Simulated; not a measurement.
# B2H4SSi: an energy map over bond length B1–Si2 and bond length B1–H6, part 2 of 2

Aim: map the energy of B2H4SSi, SMILES B[SiH]1BS1 over two coordinates, and find its wells, ridges and stiffness.

RHF-MP2, frozen core/def2-TZVP. The steps go on from the part before.

**6. Grid point bond length B1–Si2 = 2.133 Å, bond length B1–H6 = 1.224 Å**

File input.yaml:

```yaml
crystal:
  periodic: [false, false, false]
  atoms:
    - { symbol: B, position_ang: [-0.374417, 1.641099, -0.065293] }
    - { symbol: Si, position_ang: [0.742066, -0.175978, -0.102526] }
    - { symbol: B, position_ang: [-0.085962, -1.868128, 0.455551] }
    - { symbol: S, position_ang: [-0.171281, -1.795355, -1.289584] }
    - { symbol: H, position_ang: [0.111089, 2.666345, 0.300112] }
    - { symbol: H, position_ang: [-1.561989, 1.615647, -0.360589] }
    - { symbol: H, position_ang: [2.206305, -0.129074, -0.291211] }
    - { symbol: H, position_ang: [-0.412005, -2.653045, 1.276539] }
basis:
  gaussian: { orbitals: def2-TZVP }
hamiltonian:
  xc: hf
output:
  forces: true
correlation:
  method: mp2
```

Launch:

```console
dft run input.yaml --threads 1 --pin off --max-ram 2560MiB --backend cpu --events-out ev --progress --plain --runs-dir out
```

The program printed:

```text
Warning: RAYON_NUM_THREADS=1 ignored (pool sized by the plan → 1); use --threads N
Engine: dft, aarch64-unknown-linux-gnu
Functional definition: HF
  exchange = exact_x
  correlation = 0
1034 factors; integrals over basis functions are off by at most 1.2e-3 eV
mean field evaluation 1: about -20084.6769 eV, gradient 1.7e1 eV
mean field evaluation 2: about -20084.9096 eV, gradient 1.7e1 eV
mean field evaluation 4: about -20086.5558 eV, gradient 2.7e0 eV
mean field evaluation 8: about -20086.5851 eV, gradient 2.3e-1 eV
mean field evaluation 16: about -20086.5859 eV, gradient 1.7e-6 eV
mean field -20086.58592184 eV, -738.1684174506 hartree, gradient 1.7e-6 eV, S^2 0.000000; 1 other end points of the search recorded, 0 dependent functions left out
12 core orbitals not correlated: weight in the atoms' cores, before any rotation towards them, 1.000 or more for the frozen orbitals, at most 0.000 for the correlated occupied ones
reference -20086.58592184 eV, -738.1684174506 hartree; 10, 10 occupied and 138, 138 virtual orbitals, 1034 factors
second order -12.76965266 eV of doubles, -0.00000000 eV of singles
the calculation of the forces begins
Total energy: -20099.35557450 eV, -738.6376935303 hartree
Atom 0 at    -0.374417     1.641099    -0.065293 Å, force     0.087919    -1.235408    -0.211116 eV/Å
Atom 1 at     0.742066    -0.175978    -0.102526 Å, force    -0.947057     1.140744     0.113489 eV/Å
Atom 2 at    -0.085962    -1.868128     0.455551 Å, force     0.092159     0.123873     0.106008 eV/Å
Atom 3 at    -0.171281    -1.795355    -1.289584 Å, force    -0.002816     0.043433    -0.113770 eV/Å
Atom 4 at     0.111089     2.666345     0.300112 Å, force     0.048267    -0.053644    -0.009607 eV/Å
Atom 5 at    -1.561989     1.615647    -0.360589 Å, force     0.760676    -0.070929     0.163612 eV/Å
Atom 6 at     2.206305    -0.129074    -0.291211 Å, force    -0.017733     0.071117    -0.031335 eV/Å
Atom 7 at    -0.412005    -2.653045     1.276539 Å, force    -0.021414    -0.019186    -0.017281 eV/Å
Dipole moment:     0.051616     0.201095     0.067501 e Å
```

Wall time 17 s (1 thread of Arm Neoverse N1, shared host); peak memory 0.4 GiB.

On the map this point reads 0.15 eV.

**7. All points together**

121 points were computed. Energies in eV, from the relaxed molecule at the same level:

| bond length B1–H6 (Å) ↓, bond length B1–Si2 (Å) → | 1.705 | 1.812 | 1.919 | 2.026 | 2.133 | 2.240 | 2.347 | 2.454 | 2.561 | 2.669 | 2.776 |
| --- | --- | --- | --- | --- | --- | --- | --- | --- | --- | --- | --- |
| 1.489 | 1.50 | 0.95 | 0.73 | 0.71 | 0.84 | 1.06 | 1.33 | 1.63 | 1.94 | 2.26 | 2.58 |
| 1.445 | 1.35 | 0.80 | 0.57 | 0.55 | 0.68 | 0.90 | 1.17 | 1.47 | 1.78 | 2.10 | 2.41 |
| 1.401 | 1.20 | 0.65 | 0.42 | 0.41 | 0.53 | 0.75 | 1.02 | 1.32 | 1.63 | 1.95 | 2.26 |
| 1.356 | 1.07 | 0.52 | 0.29 | 0.27 | 0.40 | 0.61 | 0.88 | 1.18 | 1.50 | 1.82 | 2.13 |
| 1.312 | 0.97 | 0.41 | 0.18 | 0.16 | 0.29 | 0.50 | 0.77 | 1.07 | 1.38 | 1.70 | 2.01 |
| 1.268 | 0.88 | 0.33 | 0.10 | 0.08 | 0.20 | 0.41 | 0.68 | 0.98 | 1.29 | 1.61 | 1.93 |
| 1.224 | 0.83 | 0.28 | 0.04 | 0.03 | 0.15 | 0.36 | 0.63 | 0.93 | 1.24 | 1.56 | 1.87 |
| 1.180 | 0.82 | 0.27 | 0.03 | 0.01 | 0.14 | 0.35 | 0.61 | 0.91 | 1.23 | 1.54 | 1.86 |
| 1.136 | 0.86 | 0.31 | 0.07 | 0.05 | 0.17 | 0.39 | 0.65 | 0.95 | 1.26 | 1.58 | 1.89 |
| 1.092 | 0.97 | 0.41 | 0.18 | 0.16 | 0.28 | 0.49 | 0.75 | 1.05 | 1.36 | 1.68 | 1.99 |
| 1.048 | 1.15 | 0.59 | 0.35 | 0.33 | 0.45 | 0.66 | 0.93 | 1.23 | 1.54 | 1.86 | 2.17 |

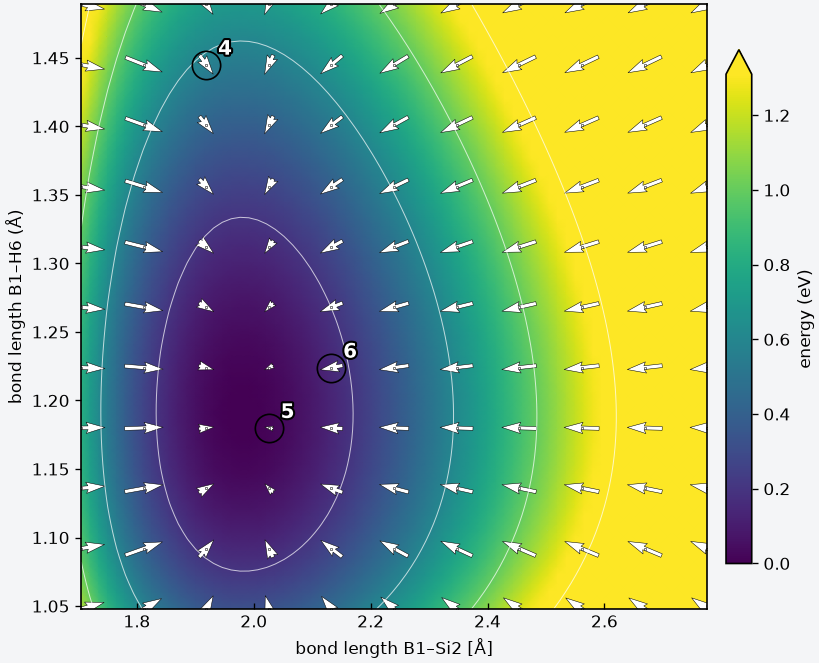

The map; numbers mark the steps of this session that print a point's run. The picture shows a smooth colour map, dots at the grid points, arrows along the force (downhill), longer where it is stronger, one colour for all values above the top of the scale. Between grid points the surface is interpolated.

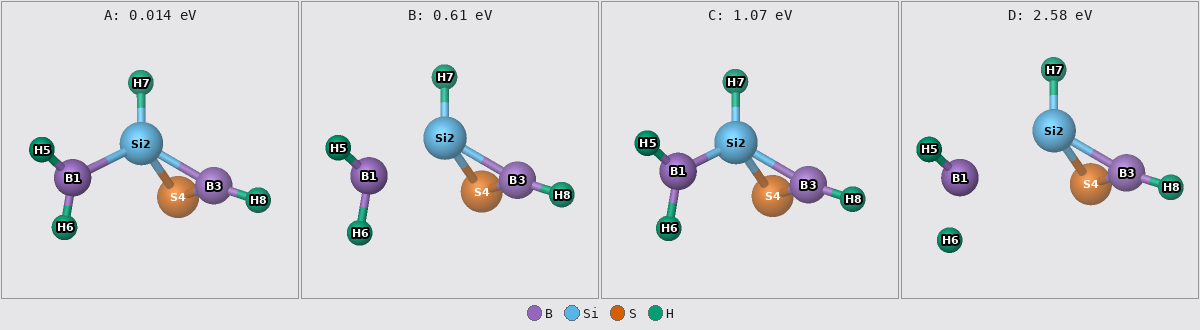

Structures on the grid, at one scale: A at bond length B1–Si2 = 2.026 Å, bond length B1–H6 = 1.180 Å; B at bond length B1–Si2 = 2.240 Å, bond length B1–H6 = 1.356 Å; C at bond length B1–Si2 = 1.705 Å, bond length B1–H6 = 1.356 Å; D at bond length B1–Si2 = 2.776 Å, bond length B1–H6 = 1.489 Å.

The largest force on an atom (eV/Å) at each point:

```
bond length B1–H6 (Å) ↓, bond length B1–Si2 (Å) →  1.705  1.812  1.919  2.026  2.133  2.240  2.347  2.454  2.561  2.669  2.776
                                            1.489    9.0    5.8    4.0    3.7    3.7    3.8    3.8    3.8    3.8    3.8    3.8
                                            1.445    8.9    5.6    3.8    3.5    3.5    3.5    3.5    3.6    3.6    3.6    3.6
                                            1.401    8.7    5.4    3.5    3.2    3.2    3.2    3.2    3.2    3.3    3.3    3.3
                                            1.356    8.4    5.1    3.2    2.8    2.8    2.8    2.8    2.8    2.8    2.8    2.9
                                            1.312    8.1    4.7    2.7    2.2    2.3    2.3    2.4    2.6    2.6    2.6    2.5
                                            1.268    7.7    4.2    2.1    1.6    1.6    2.1    2.4    2.6    2.6    2.6    2.5
                                            1.224    7.2    3.7    1.5    0.8    1.5    2.1    2.4    2.6    2.6    2.6    2.5
                                            1.180    6.7    3.3    1.0    0.7    1.6    2.1    2.4    2.6    2.6    2.6    2.5
                                            1.136    6.7    3.3    1.6    1.8    2.6    3.0    3.3    3.4    3.4    3.3    3.1
                                            1.092    6.7    3.3    3.1    3.3    4.0    4.4    4.6    4.7    4.7    4.6    4.5
                                            1.048    6.7    5.1    5.1    5.3    5.9    6.2    6.5    6.5    6.5    6.5    6.4
```

**8. Results**

The summary covers parts 1 to 2.

| quantity | value |
| --- | --- |
| lowest point | bond length B1–Si2 = 2.026 Å, bond length B1–H6 = 1.180 Å, 0.014 eV |
| highest computed point | bond length B1–Si2 = 2.776 Å, bond length B1–H6 = 1.489 Å, 2.56 eV above the lowest |
| largest force on an atom (eV/Å) | 0.7 at bond length B1–Si2 = 2.026 Å, bond length B1–H6 = 1.180 Å to 9.0 at bond length B1–Si2 = 1.705 Å, bond length B1–H6 = 1.489 Å; 0.7 at the lowest point |
| time for the whole task | 37 min on 1 thread, shared host |

In words: The lowest computed point is at bond length B1–Si2 = 2.026 Å, bond length B1–H6 = 1.180 Å, 0.014 eV from the relaxed molecule at the same level. No other kind of well shows on this grid. The highest computed point, bond length B1–Si2 = 2.776 Å, bond length B1–H6 = 1.489 Å, lies 2.56 eV above the lowest. Round the minimum the two coordinates are nearly uncoupled. In part of the range the restricted solution is unstable, so energies in the stretched regions are not reliable (too high at mean-field level, often too low with perturbative triples).
